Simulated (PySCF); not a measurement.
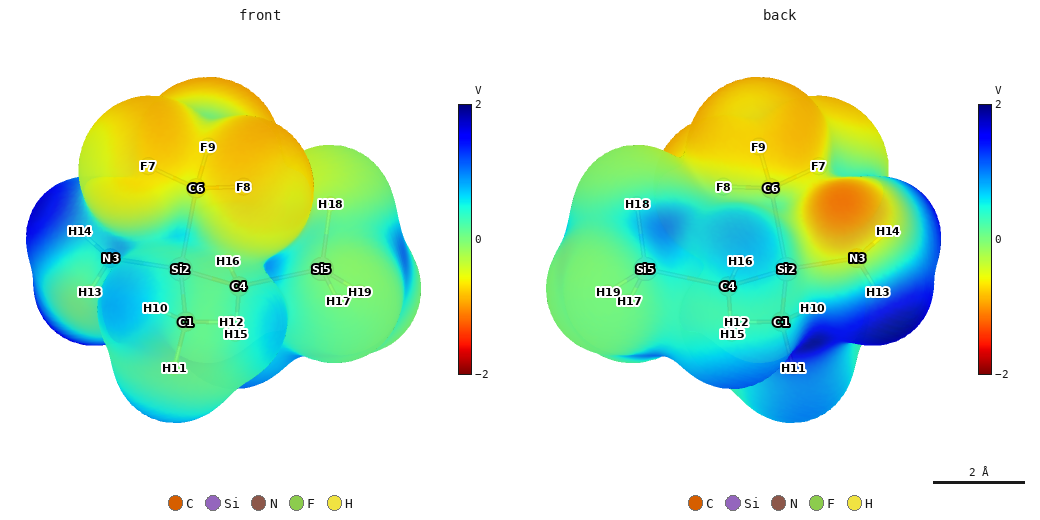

C3H10F3NSi2. The electrostatic potential painted on the density surface at 0.002 e/bohr³, seen from the front and from behind; red is negative and blue positive.

Geometry: GFN2-xTB.

The calculation used PySCF 2.14.0, PBE0/pcSseg-1, SCF density, gas phase, non-relativistic.

| atom | x (Å) | y (Å) | z (Å) |
| --- | --- | --- | --- |
| C | -1.6469 | -0.9590 | 0.8346 |
| Si | -0.5992 | 0.0079 | -0.4240 |
| N | -1.3378 | 0.4450 | -1.9166 |
| C | 1.1056 | -0.7557 | -0.7258 |
| Si | 2.3515 | -0.6610 | 0.7200 |
| C | -0.3596 | 1.7707 | 0.3743 |
| F | -1.4834 | 2.5227 | 0.3094 |
| F | -0.0348 | 1.7169 | 1.6844 |
| F | 0.6048 | 2.5074 | -0.2125 |
| H | -2.5746 | -0.4393 | 1.0622 |
| H | -1.9081 | -1.9406 | 0.4502 |
| H | -1.1173 | -1.1051 | 1.7716 |
| H | -1.5611 | -0.2549 | -2.6042 |
| H | -1.9952 | 1.2077 | -1.9599 |
| H | 0.9681 | -1.8015 | -0.9978 |
| H | 1.5570 | -0.2752 | -1.5936 |
| H | 1.7562 | -1.2673 | 1.9141 |
| H | 2.7288 | 0.7254 | 0.9725 |
| H | 3.5362 | -1.4349 | 0.3336 |

Question: Where is the surface potential most negative and most positive?

Answer: The most negative region (about −1.1 V) lies over N3, the most positive (about +1.9 V) over Si2 and H13. N3 is a likely acceptor of a hydrogen bond.

Question: How polar is the molecule by this calculation?

Answer: Its dipole moment is 3.63 D.

Time and hardware: the PBE0/pcSseg-1 NMR shielding run behind this (19 atoms in its input) took 58 s on one thread of Arm Neoverse V1, with a peak memory of 1 GiB. The host was shared with other jobs, which can slow a run.
